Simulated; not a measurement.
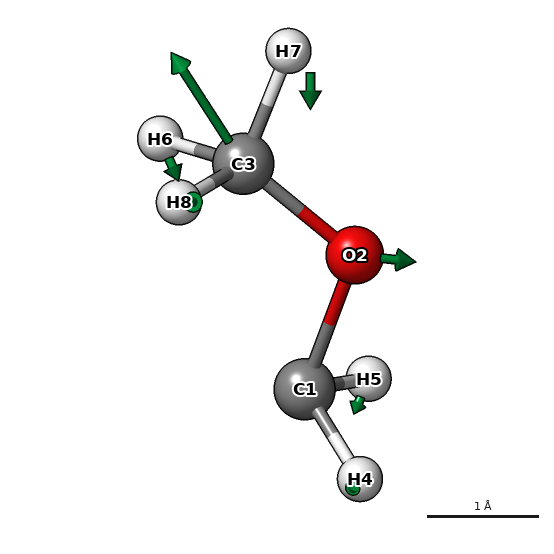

Arrows show the forces on the atoms, 0.5 Å of arrow for 1 eV/Å; forces under a tenth of the largest aren't drawn. Charge −1, singlet. Level of theory: ωB97M-V/def2-TZVPPD.

**On which atom is the force largest, and how large is it?**

On C3: 2.08 eV/Å.

**Which bond do the forces act along most?**

O2–C3, now 1.351 Å: the forces push its atoms apart, so a first step downhill lengthens it.

List the force components in the frame of the picture (x right, y up, z towards the viewer), in eV/Å.

| atom | Fx | Fy | Fz |
| --- | --- | --- | --- |
| C1 | 0.19 | 0.00 | −0.04 |
| O2 | 0.66 | −0.07 | −0.14 |
| C3 | −1.05 | 1.63 | 0.75 |
| H4 | −0.08 | −0.10 | −0.25 |
| H5 | −0.13 | −0.32 | 0.09 |
| H6 | 0.19 | −0.44 | 0.05 |
| H7 | 0.00 | −0.70 | 0.00 |
| H8 | 0.22 | 0.00 | −0.46 |

Timing: the run behind this (8 atoms in its input) took 8.5 s of wall time on 2 threads of Arm Neoverse V2. The host was shared with other jobs. The program was a development build.
